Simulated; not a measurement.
Run report: C3H9FGeS3, geometry relaxation (part 2 of 2)

C3H9FGeS3; RKS PBE0-D4/def2-TZVP. The geometry: PBE-D4/def2-SVP start.

Geometry of the input (Å):
```
C  -0.5622  -2.8374  -1.6736
S  -0.7408  -1.2028  -2.5023
Ge -0.5109  0.0662  -0.7033
F  -1.6361  -0.5180  0.5508
S  1.4987  -0.2275  0.2450
C  1.0511  -0.1823  2.0311
S  -0.9891  2.1606  -1.2641
C  -0.0169  3.0538  0.0142
H  -1.3999  -3.0165  -0.9742
H  -0.5819  -3.5957  -2.4792
H  0.4034  -2.8964  -1.1342
H  0.0394  -0.5990  2.1857
H  1.0968  0.8520  2.4231
H  1.7959  -0.8083  2.5576
H  -0.5623  3.0911  0.9769
H  0.1223  4.0836  -0.3660
H  0.9734  2.5763  0.1528
```

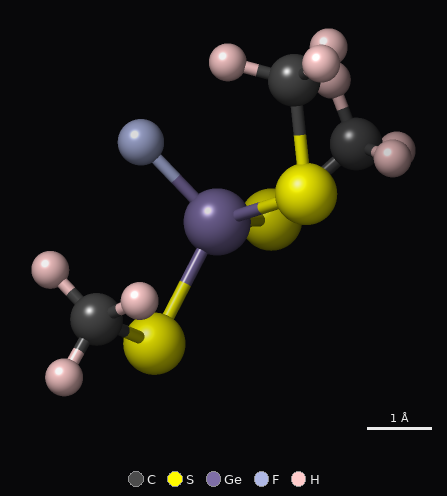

The geometry at step 8 of the log (ball-and-stick view, seen at a tilt).

## Trajectory as extended XYZ, continued
```
17
Properties=species:S:1:pos:R:3:forces:R:3 step=3 energy=-94981.61886
C    -0.5797   -2.8121   -1.6702   -0.0208   0.0990  -0.0751
S    -0.7196   -1.1878   -2.4764   -0.0320  -0.0418  -0.0307
Ge   -0.4744    0.0584   -0.7034   -0.0284  -0.1134   0.2026
F    -1.5435   -0.5336    0.5626   -0.1288   0.0802  -0.1920
S     1.4799   -0.2571    0.2620    0.1745   0.0002   0.0489
C     1.0261   -0.1618    2.0220    0.0445  -0.0102  -0.0843
S    -0.9508    2.1231   -1.2474   -0.0168   0.0380   0.0134
C    -0.0054    3.0165    0.0197   -0.0620  -0.0253  -0.0837
H    -1.4142   -2.9766   -0.9954   -0.0555  -0.0262   0.0592
H    -0.6086   -3.5458   -2.4717   -0.0037  -0.0715  -0.0544
H     0.3641   -2.8953   -1.1379    0.0688  -0.0153   0.0503
H     0.0690   -0.6448    2.1960   -0.0081  -0.0029   0.0110
H     0.9945    0.8730    2.3569   -0.0073   0.0257   0.0291
H     1.8062   -0.6949    2.5633    0.0325   0.0092   0.0167
H    -0.5340    3.0098    0.9692   -0.0180   0.0100   0.0757
H     0.0825    4.0402   -0.3381    0.0049   0.0617   0.0003
H     0.9888    2.5883    0.1289    0.0562  -0.0176   0.0130
17
Properties=species:S:1:pos:R:3:forces:R:3 step=4 energy=-94981.62112
C    -0.5971   -2.8356   -1.6844   -0.0005  -0.0132   0.0457
S    -0.7202   -1.2008   -2.4621    0.0090   0.0491  -0.0269
Ge   -0.4324    0.0242   -0.6725   -0.0239   0.1305  -0.1843
F    -1.5647   -0.5214    0.5471   -0.0423  -0.0386   0.0247
S     1.5322   -0.3029    0.2711   -0.0471   0.0324  -0.0155
C     1.0290   -0.1532    2.0077    0.0999  -0.0226   0.1197
S    -0.9049    2.0979   -1.2230   -0.0587  -0.0009  -0.0759
C    -0.0050    3.0455    0.0321    0.0315  -0.1203   0.0307
H    -1.4348   -3.0082   -1.0119   -0.0182  -0.0070   0.0073
H    -0.6267   -3.5626   -2.4943    0.0004  -0.0145  -0.0240
H     0.3440   -2.9354   -1.1457    0.0195  -0.0226   0.0029
H     0.0683   -0.6361    2.1632    0.0107  -0.0130   0.0644
H     0.9796    0.8889    2.3210    0.0017   0.0093  -0.0239
H     1.7945   -0.6644    2.5901   -0.0022  -0.0027   0.0344
H    -0.5147    3.0062    0.9921   -0.0272   0.0087   0.0432
H     0.0178    4.0748   -0.3197   -0.0192   0.0459  -0.0325
H     1.0161    2.6825    0.1295    0.0667  -0.0204   0.0098
17
Properties=species:S:1:pos:R:3:forces:R:3 step=5 energy=-94981.62623
C    -0.6145   -2.8173   -1.6916    0.0262  -0.0333  -0.0845
S    -0.6048   -1.1853   -2.4905   -0.0536  -0.0064   0.0049
Ge   -0.4481    0.0353   -0.6830    0.0500   0.0235  -0.0967
F    -1.6168   -0.5657    0.4739    0.0365  -0.0177   0.0557
S     1.5092   -0.2565    0.3049   -0.1790  -0.0392  -0.0017
C     1.0435   -0.1548    2.0568    0.2304   0.0666   0.1029
S    -0.9531    2.0991   -1.2294    0.0693   0.0027   0.0423
C     0.0019    3.0243    0.0073   -0.0819   0.0351  -0.0209
H    -1.4904   -2.9393   -1.0591   -0.0297   0.0212   0.0191
H    -0.6490   -3.5479   -2.5001    0.0080   0.0026   0.0159
H     0.2952   -2.9656   -1.1126    0.0264  -0.0206   0.0245
H     0.1463   -0.7223    2.2854   -0.0613  -0.0482  -0.1154
H     0.9190    0.8818    2.3689   -0.0038  -0.0204   0.0077
H     1.8873   -0.5909    2.5957   -0.0673   0.0555   0.0353
H    -0.4602    2.9516    0.9908    0.0113   0.0107   0.0041
H    -0.0212    4.0623   -0.3213   -0.0111   0.0414   0.0159
H     1.0368    2.6908    0.0441    0.0297  -0.0735  -0.0091
17
Properties=species:S:1:pos:R:3:forces:R:3 step=6 energy=-94981.63280
C    -0.6035   -2.8356   -1.6965    0.0079   0.0053   0.0287
S    -0.6860   -1.1995   -2.4865    0.0079   0.0008   0.0328
Ge   -0.4503    0.0355   -0.6948   -0.0356   0.0279   0.0370
F    -1.5868   -0.5353    0.5143    0.0066  -0.0036  -0.0328
S     1.5050   -0.2666    0.2879    0.0025  -0.0175  -0.0117
C     1.0420   -0.1424    2.0405    0.0193   0.0153   0.0260
S    -0.9335    2.1089   -1.2315    0.0080  -0.0051  -0.0201
C    -0.0023    3.0285    0.0258    0.0267  -0.0118   0.0233
H    -1.4531   -2.9889   -1.0320    0.0256   0.0115  -0.0226
H    -0.6396   -3.5652   -2.5057    0.0023   0.0177   0.0099
H     0.3318   -2.9522   -1.1480   -0.0322  -0.0050  -0.0203
H     0.1059   -0.6616    2.2328    0.0126  -0.0009  -0.0109
H     0.9640    0.8982    2.3552   -0.0015  -0.0176  -0.0140
H     1.8457   -0.6253    2.5970   -0.0138   0.0149  -0.0013
H    -0.5080    2.9923    0.9912    0.0242   0.0064  -0.0392
H     0.0331    4.0621   -0.3223   -0.0084  -0.0464   0.0216
H     1.0164    2.6468    0.1129   -0.0520   0.0079  -0.0062
17
Properties=species:S:1:pos:R:3:forces:R:3 step=7 energy=-94981.63421
C    -0.6056   -2.8289   -1.6970    0.0030   0.0067   0.0064
S    -0.6768   -1.1924   -2.4849    0.0053  -0.0051   0.0015
Ge   -0.4504    0.0373   -0.6905   -0.0327  -0.0139  -0.0306
F    -1.5919   -0.5424    0.5079    0.0059   0.0081  -0.0005
S     1.5051   -0.2733    0.2883   -0.0081  -0.0024  -0.0090
C     1.0426   -0.1325    2.0392    0.0192   0.0084   0.0277
S    -0.9332    2.1069   -1.2358    0.0153  -0.0193   0.0107
C    -0.0002    3.0130    0.0286    0.0077   0.0222  -0.0008
H    -1.4565   -2.9769   -1.0344    0.0030   0.0036  -0.0019
H    -0.6461   -3.5565   -2.5069    0.0006  -0.0026  -0.0047
H     0.3275   -2.9532   -1.1484   -0.0056  -0.0051  -0.0030
H     0.1182   -0.6691    2.2396    0.0073   0.0007  -0.0036
H     0.9427    0.9105    2.3381   -0.0009  -0.0125  -0.0026
H     1.8567   -0.5898    2.6020   -0.0115   0.0145  -0.0007
H    -0.5065    2.9726    0.9922    0.0039   0.0058  -0.0030
H     0.0397    4.0479   -0.3116   -0.0001  -0.0085   0.0177
H     1.0156    2.6265    0.1138   -0.0122  -0.0008  -0.0037
17
Properties=species:S:1:pos:R:3:forces:R:3 step=8 energy=-94981.63484
C    -0.6109   -2.8309   -1.7028    0.0034   0.0008  -0.0056
S    -0.6643   -1.1944   -2.4907   -0.0034   0.0023  -0.0075
Ge   -0.4523    0.0328   -0.6936    0.0013  -0.0077  -0.0077
F    -1.5984   -0.5473    0.4990   -0.0006  -0.0001   0.0074
S     1.5010   -0.2765    0.2909    0.0005  -0.0123  -0.0020
C     1.0437   -0.1214    2.0422    0.0112   0.0056   0.0287
S    -0.9280    2.1043   -1.2342    0.0051   0.0015   0.0023
C     0.0044    3.0062    0.0340   -0.0080   0.0097  -0.0094
H    -1.4651   -2.9709   -1.0435   -0.0078   0.0000   0.0074
H    -0.6557   -3.5578   -2.5131   -0.0004  -0.0055  -0.0067
H     0.3189   -2.9647   -1.1516    0.0061  -0.0038   0.0055
H     0.1359   -0.6813    2.2574    0.0158   0.0128  -0.0114
H     0.9162    0.9234    2.3252   -0.0005  -0.0268   0.0010
H     1.8742   -0.5466    2.6075   -0.0267   0.0229  -0.0165
H    -0.4997    2.9591    0.9979   -0.0064   0.0021   0.0122
H     0.0400    4.0428   -0.2995   -0.0008   0.0109   0.0049
H     1.0209    2.6230    0.1150    0.0113  -0.0124  -0.0025
17
Properties=species:S:1:pos:R:3:forces:R:3 step=9 energy=-94981.63518
C    -0.6148   -2.8346   -1.7081    0.0020  -0.0049  -0.0011
S    -0.6626   -1.1969   -2.4941   -0.0024   0.0035  -0.0057
Ge   -0.4506    0.0287   -0.6959    0.0116  -0.0037  -0.0023
F    -1.5983   -0.5485    0.4965   -0.0028  -0.0023   0.0064
S     1.5015   -0.2840    0.2907    0.0027  -0.0063   0.0058
C     1.0436   -0.1085    2.0404   -0.0016   0.0002   0.0176
S    -0.9202    2.1027   -1.2333    0.0002   0.0031   0.0017
C     0.0074    2.9992    0.0423   -0.0024   0.0040  -0.0022
H    -1.4682   -2.9712   -1.0469   -0.0026  -0.0008   0.0029
H    -0.6651   -3.5604   -2.5193   -0.0013   0.0000  -0.0019
H     0.3157   -2.9742   -1.1591    0.0011   0.0000   0.0020
H     0.1453   -0.6806    2.2633    0.0178   0.0177  -0.0033
H     0.8981    0.9381    2.3077    0.0007  -0.0289   0.0000
H     1.8810   -0.5104    2.6126   -0.0237   0.0182  -0.0227
H    -0.5005    2.9491    1.0043   -0.0051   0.0004   0.0043
H     0.0458    4.0374   -0.2863   -0.0004   0.0050   0.0012
H     1.0231    2.6137    0.1256    0.0062  -0.0051  -0.0027
17
Properties=species:S:1:pos:R:3:forces:R:3 step=10 energy=-94981.63532
C    -0.6178   -2.8372   -1.7116    0.0010  -0.0065   0.0004
S    -0.6612   -1.1985   -2.4964   -0.0010   0.0024  -0.0007
Ge   -0.4475    0.0256   -0.6972    0.0115  -0.0002   0.0001
F    -1.5957   -0.5504    0.4954   -0.0031  -0.0021   0.0027
S     1.5034   -0.2894    0.2913   -0.0013   0.0000   0.0083
C     1.0429   -0.1004    2.0392   -0.0012  -0.0023   0.0022
S    -0.9151    2.1011   -1.2322   -0.0007   0.0015   0.0020
C     0.0091    2.9955    0.0475    0.0010  -0.0006   0.0028
H    -1.4707   -2.9713   -1.0489    0.0011   0.0002  -0.0007
H    -0.6723   -3.5621   -2.5235   -0.0010   0.0032   0.0016
H     0.3132   -2.9807   -1.1643   -0.0022   0.0014  -0.0006
H     0.1503   -0.6788    2.2670    0.0070   0.0099   0.0004
H     0.8870    0.9467    2.2966   -0.0001  -0.0148  -0.0001
H     1.8835   -0.4879    2.6154   -0.0095   0.0084  -0.0134
H    -0.5008    2.9426    1.0085   -0.0015  -0.0001  -0.0026
H     0.0475    4.0348   -0.2780   -0.0004  -0.0004  -0.0005
H     1.0251    2.6101    0.1315    0.0004   0.0001  -0.0019
17
Properties=species:S:1:pos:R:3:forces:R:3 step=11 energy=-94981.63536
C    -0.6197   -2.8382   -1.7134    0.0007  -0.0039  -0.0001
S    -0.6590   -1.1988   -2.4972   -0.0006   0.0012  -0.0003
Ge   -0.4450    0.0240   -0.6971    0.0070   0.0004  -0.0012
F    -1.5939   -0.5527    0.4946   -0.0019  -0.0015   0.0020
S     1.5050   -0.2911    0.2927   -0.0042   0.0018   0.0057
C     1.0422   -0.0973    2.0393    0.0032  -0.0026  -0.0026
S    -0.9132    2.0997   -1.2311   -0.0007   0.0008   0.0013
C     0.0101    2.9943    0.0491    0.0003  -0.0019   0.0021
H    -1.4726   -2.9704   -1.0504    0.0006   0.0007  -0.0005
H    -0.6765   -3.5623   -2.5258   -0.0005   0.0024   0.0013
H     0.3111   -2.9846   -1.1666   -0.0012   0.0007  -0.0004
H     0.1534   -0.6799    2.2698    0.0001   0.0032   0.0001
H     0.8800    0.9496    2.2926   -0.0009  -0.0041   0.0004
H     1.8853   -0.4768    2.6167   -0.0019   0.0029  -0.0039
H    -0.4995    2.9395    1.0102   -0.0002  -0.0001  -0.0022
H     0.0465    4.0340   -0.2752   -0.0001  -0.0002  -0.0011
H     1.0267    2.6105    0.1321    0.0003   0.0003  -0.0005
17
Properties=species:S:1:pos:R:3:forces:R:3 step=12 energy=-94981.63537
C    -0.6205   -2.8382   -1.7144    0.0002  -0.0016  -0.0006
S    -0.6580   -1.1985   -2.4976    0.0004   0.0005   0.0011
Ge   -0.4439    0.0234   -0.6969    0.0012   0.0001  -0.0006
F    -1.5927   -0.5547    0.4944   -0.0018  -0.0006   0.0006
S     1.5054   -0.2907    0.2941    0.0000   0.0009   0.0016
C     1.0419   -0.0962    2.0402    0.0017  -0.0016  -0.0039
S    -0.9134    2.0990   -1.2304    0.0000  -0.0005   0.0013
C     0.0107    2.9936    0.0491   -0.0005   0.0003   0.0000
H    -1.4733   -2.9694   -1.0510    0.0000   0.0006  -0.0001
H    -0.6789   -3.5618   -2.5271   -0.0001   0.0005   0.0003
H     0.3103   -2.9860   -1.1682   -0.0003   0.0001  -0.0001
H     0.1556   -0.6819    2.2719   -0.0019  -0.0002  -0.0002
H     0.8753    0.9501    2.2921   -0.0010   0.0014   0.0007
H     1.8868   -0.4711    2.6175    0.0014  -0.0001   0.0007
H    -0.4984    2.9389    1.0105    0.0003  -0.0001  -0.0006
H     0.0467    4.0333   -0.2753    0.0003   0.0001  -0.0005
H     1.0274    2.6100    0.1314    0.0000   0.0001   0.0002
```

## Summary

| quantity | value |
| --- | --- |
| outcome | converged |
| total energy | −94981.6354 eV |
| mean-field energy | −94981.1319 eV |
| dispersion energy | −0.5035 eV |
| SCF solution under orbital rotations | stable |
| largest force (length of the vector) at the end | 0.005 eV/Å |
| dipole moment | 2.41 D |
| hardware | 5 CPU threads and a GPU, shared host |
| wall time | 44 s (CPU time 56 s) |
| peak memory | 1.1 GiB |

Hardware used: one NVIDIA H100 GPU, with 5 threads of AMD EPYC 7R13. The machine and GPU were shared with other jobs. The program was a development build.
